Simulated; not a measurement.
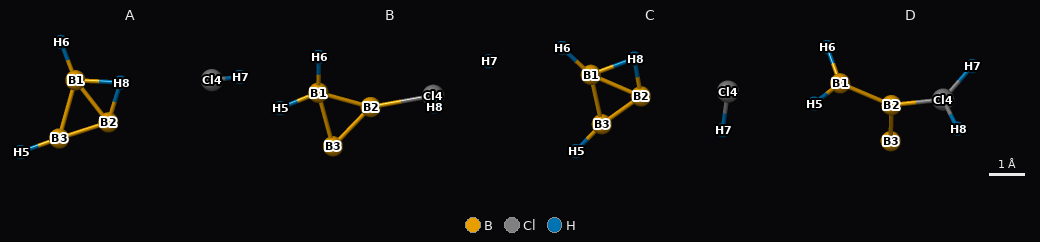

4 geometries from one relaxation of B3H4Cl, in shuffled order. A ball-and-stick model, seen from a free direction.

Method: RKS PBE-D4/def2-SVP. Settings: force threshold 0.03 eV/Å; at most 250 steps.

Put them in the order of the run, from the start to the converged end.

D, B, A, C. They are steps 0, 19, 39, 60, at +921.0 kJ/mol, +569.5 kJ/mol, +29.1 kJ/mol relative to the last. H8 moves most after the best rigid fit: 2.80 Å. Largest moves by element: H 2.80 Å, B 1.53 Å, Cl 1.31 Å. Among the contacts that change: B1–H8 3.840 → 1.398 Å, B3–H5 3.555 → 1.201 Å, Cl4–H8 1.330 → 2.875 Å, B1–H5 1.198 → 2.636 Å. New bonds form: B1–B3 (2.88 → 1.69 Å), B1–H8 (3.84 → 1.40 Å), B3–H5 (3.56 → 1.20 Å). Bonds break: B1–H5 (1.20 → 2.64 Å), B2–Cl4 (1.65 → 2.54 Å), Cl4–H8 (1.33 → 2.87 Å). Bond angles that change, for instance: B1–B2–B3 114.0° → 66.2°, B2–B1–H6 121.4° → 158.1°. Over 57 accepted moves (60 points after the start) the energy falls by 921.0 kJ/mol. Largest force component: 3.4 eV/Å at the start, 0.023 eV/Å at the end. The line search rejected the trial steps at points 22, 51, 54 of the run, counted from 0.

Run time: the run behind this (8 atoms in its input) took 78 s on 2 threads of Arm Neoverse V1. Command: `dft run in.yaml --threads 2 --pin off --events-out ev --progress --plain --max-ram 4352MiB`. The host was shared, and the program was a development build.
